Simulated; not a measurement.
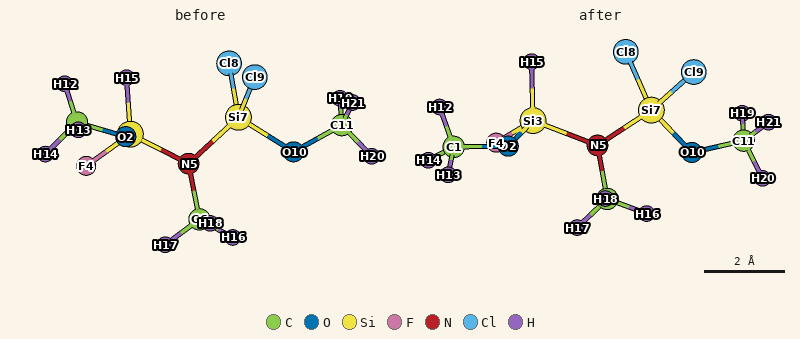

The structure of C3H10Cl2FNO2Si2 (coarse preliminary run) before (left) and after (right) a relaxation, at one scale.

Style: ball-and-stick. Shown at a tilt.

The start comes from a force field.

The calculation used RKS PBE-D4/def2-SVP.

The input:
```yaml
crystal:
  periodic: [false, false, false]
  atoms:
    - {symbol: C, position_ang: [-0.992200, 0.544200, -3.522000]}
    - {symbol: O, position_ang: [-0.632800, 0.630600, -2.179100]}
    - {symbol: Si, position_ang: [-0.963400, -0.688700, -1.242100]}
    - {symbol: F, position_ang: [-2.406000, -1.047000, -1.392100]}
    - {symbol: N, position_ang: [-0.695800, -0.214900, 0.359400]}
    - {symbol: C, position_ang: [-1.440200, 0.929700, 0.945000]}
    - {symbol: Si, position_ang: [0.912000, -0.583200, 0.838100]}
    - {symbol: Cl, position_ang: [1.349800, -2.567600, 0.882200]}
    - {symbol: Cl, position_ang: [2.370300, 0.341800, -0.196800]}
    - {symbol: O, position_ang: [1.046200, -0.038400, 2.419800]}
    - {symbol: C, position_ang: [2.242300, -0.231300, 3.131900]}
    - {symbol: H, position_ang: [-0.527300, -0.218000, -4.058300]}
    - {symbol: H, position_ang: [-0.798000, 1.558000, -4.024100]}
    - {symbol: H, position_ang: [-2.155200, 0.506400, -3.599800]}
    - {symbol: H, position_ang: [-0.116200, -1.856200, -1.665800]}
    - {symbol: H, position_ang: [-1.405500, 0.937200, 2.061500]}
    - {symbol: H, position_ang: [-2.492200, 0.900200, 0.677400]}
    - {symbol: H, position_ang: [-1.057100, 1.898500, 0.622200]}
    - {symbol: H, position_ang: [2.468800, -1.303600, 3.276500]}
    - {symbol: H, position_ang: [2.093100, 0.249200, 4.110200]}
    - {symbol: H, position_ang: [3.074900, 0.263900, 2.602700]}
basis:
  gaussian: {orbitals: def2-SVP}
hamiltonian: {xc: pbe, dispersion: d4}
relax: {f_tol: 0.03, max_steps: 200}
```

Describe what moved and what it gained.

After 24 accepted moves (27 points after the start) the energy has fallen by 1.077 eV. Largest force component: 6.5 eV/Å at the start, 0.013 eV/Å at the end. The line search rejected the trial steps at points 3, 11, 18 of the run, counted from 0. The forces were under the threshold at step 7 (counted from 0), but the run went on from there. The largest move after the best rigid fit is that of H13, 1.46 Å. Largest moves by element: H 1.46 Å, Cl 1.00 Å, C 0.89 Å, F 0.76 Å, N 0.74 Å, O 0.50 Å. Some distances before and after: Si3–F4 1.494 → 1.641 Å, C1–H12 1.041 → 1.114 Å, Si7–Cl9 2.013 → 2.080 Å, C1–H14 1.166 → 1.112 Å. Among the angles between lasting bonds that change: Si3–N5–Si7 110.6° → 124.4°, H13–C1–H14 99.7° → 108.3°, C1–O2–Si3 116.5° → 125.1°. Among other motions, groups turn about Si3–N5 by about 35°.

Cost: the run behind this (21 atoms in its input) needed 2 min (wall time) on one NVIDIA H100 GPU, with 4 threads (processor not recorded). The GPU was shared with other jobs. The program was a development build.
